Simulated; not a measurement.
C3H6OSi

```csv
atom,x (Å),y (Å),z (Å)
Si,-1.8651,0.5945,-0.1317
C,-0.0733,0.0446,-0.0361
C,0.7153,-0.7477,0.7246
C,1.8553,-0.3561,-0.1817
O,0.9113,0.4698,-0.9324
H,-1.9569,2.0756,0.0044
H,-2.4583,0.1922,-1.4382
H,-2.5955,-0.0665,0.9858
H,0.5884,-1.3828,1.5975
H,2.2855,-1.1428,-0.8240
H,2.6587,0.2623,0.2526
```

Level of theory: RKS B3LYP-D4/def2-SVP.

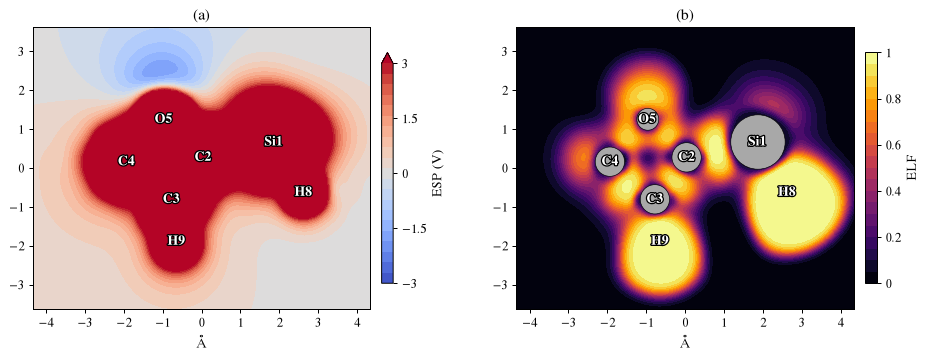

Figure 1. (a) molecular electrostatic potential; (b) electron localisation function on the plane of atoms C2, C3 and C4. Grey discs cover the atomic cores in the ELF map.

Interpret the plot.

The section cuts through Si, C, O and H sites.
C–C (1.35 Å): the ELF peaks at about 0.90 between the atoms (localised, covalent bonding).
C–O (1.40 Å): the ELF peaks at about 0.90 between the atoms; a shared but strongly polarised pair.
C–Si (1.88 Å): the ELF peaks at about 1 between the atoms: a shared electron pair.
C–H (1.09 Å): the ELF climbs to about 1 towards the hydrogen, as it does in any bond to H; a covalent bond by its length.
C–O (1.46 Å): the ELF peaks at about 0.90 between the atoms: a polar covalent bond.
The ELF also peaks beside O5, away from the bonds: lone-pair regions.
In this plane, outside the dense part of the molecule, the potential is most negative (−1.8 V) near O5.

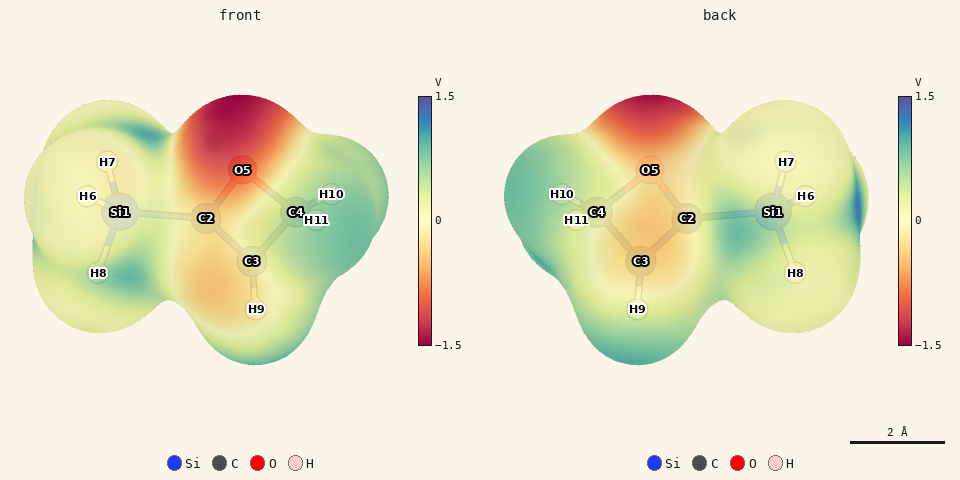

Figure 2. The molecular electrostatic potential painted on the density surface at 0.002 e/bohr³, seen from the front and from behind; the colour scale runs from red (negative) to blue (positive).

Which sites attract a positive test charge, and which a negative one?

A positive charge is drawn to the negative regions and a negative charge to the positive ones. The most negative region (about −1.5 V) lies over O5, the most positive (about +1.2 V) over Si1. O5 is a likely acceptor of a hydrogen bond.

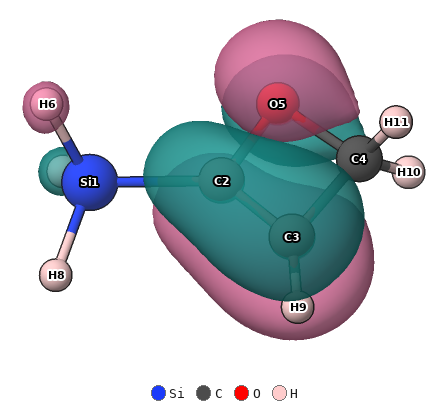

Figure 3. The HOMO at ±0.08 Å⁻³ᐟ² (teal and pink are the two phases), seen at a tilt.

Where does this orbital lie, and at what energy?

Its weight (Hirshfeld) is mainly on C3 (about 35 %), O5 (about 30 %) and C2 (about 20 %). Its energy is −6.34 eV.

Time and hardware: the B3LYP-D4/def2-SVP relaxation behind this (11 atoms in its input) took 14 s of wall time on 2 threads of AMD EPYC 9R14 (Zen 4), with a peak memory of 0.24 GiB. Command: `dft run input.yaml --threads 2 --pin off --max-ram 3072MiB --backend cpu --events-out ev --progress --plain --runs-dir out`. The host was shared, and the program was a development build.
